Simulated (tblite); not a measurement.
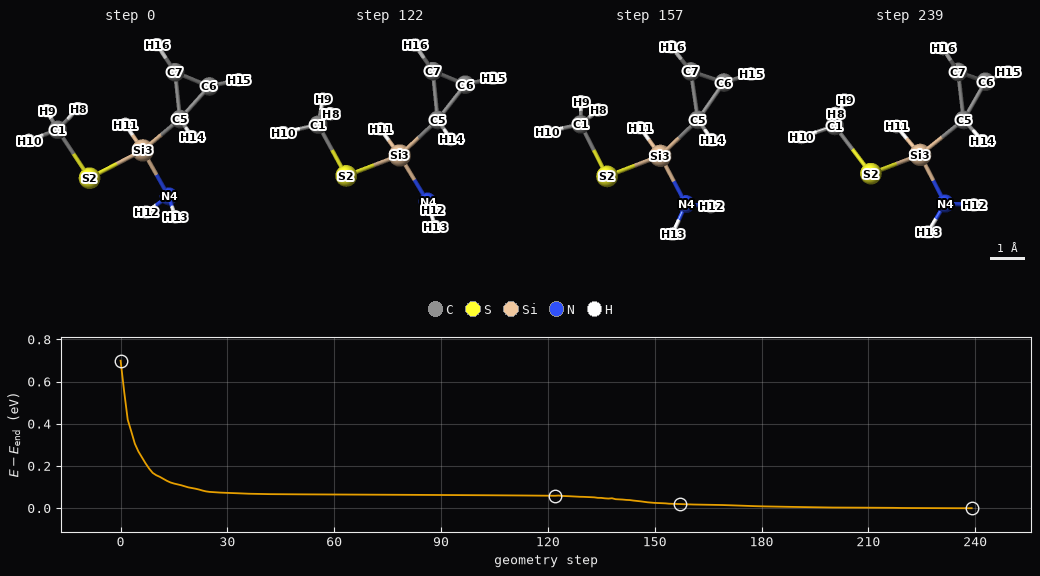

Frames of a relaxation of C4H9NSSi (charge +1, multiplicity 2), marked on the history of the run. A ball-and-stick model, seen at a tilt.

Theory: GFN2-xTB geometry optimisation, gas phase in tblite 0.8.0. 

Describe the path.

Answer. Over 239 geometry steps the energy falls by 0.699 eV. The atom that moves furthest after the best rigid fit is H12 (1.49 Å). Largest moves by element: H 1.49 Å, S 0.49 Å, N 0.39 Å, C 0.29 Å, Si 0.17 Å. Among the contacts that change: Si3–C5 1.852 → 1.935 Å, S2–Si3 2.116 → 2.190 Å, C5–C7 1.424 → 1.487 Å, C5–C6 1.437 → 1.489 Å. Among the angles between lasting bonds that change: N4–Si3–H11 107.5° → 125.1°, Si3–N4–H12 107.1° → 122.5°, Si3–C5–H14 115.9° → 110.5°. Among other motions, torsion angles change about C1–S2 by about 55°. From step 0 to 122: H12 moves most (0.84 Å), energy −0.640 eV. From step 122 to 157: H13 moves most (0.79 Å), energy −0.040 eV. From step 157 to 239: H8 moves most (0.70 Å), energy −0.019 eV.

```tsv
step	E − E(0), eV
0	0.0000
1	-0.1464
2	-0.2799
3	-0.3356
4	-0.3936
5	-0.4305
6	-0.4588
7	-0.4864
8	-0.5113
9	-0.5317
10	-0.5429
22	-0.6108
34	-0.6294
46	-0.6332
58	-0.6340
70	-0.6347
82	-0.6361
94	-0.6372
106	-0.6382
118	-0.6396
131	-0.6464
143	-0.6608
155	-0.6786
167	-0.6835
179	-0.6901
191	-0.6936
203	-0.6964
215	-0.6975
227	-0.6989
239	-0.6994
```

The GFN2-xTB geometry optimisation behind this (16 atoms in its input) took 1.6 s on one thread of Arm Neoverse V2, with a peak memory of 0.18 GiB. The host was shared with other jobs.
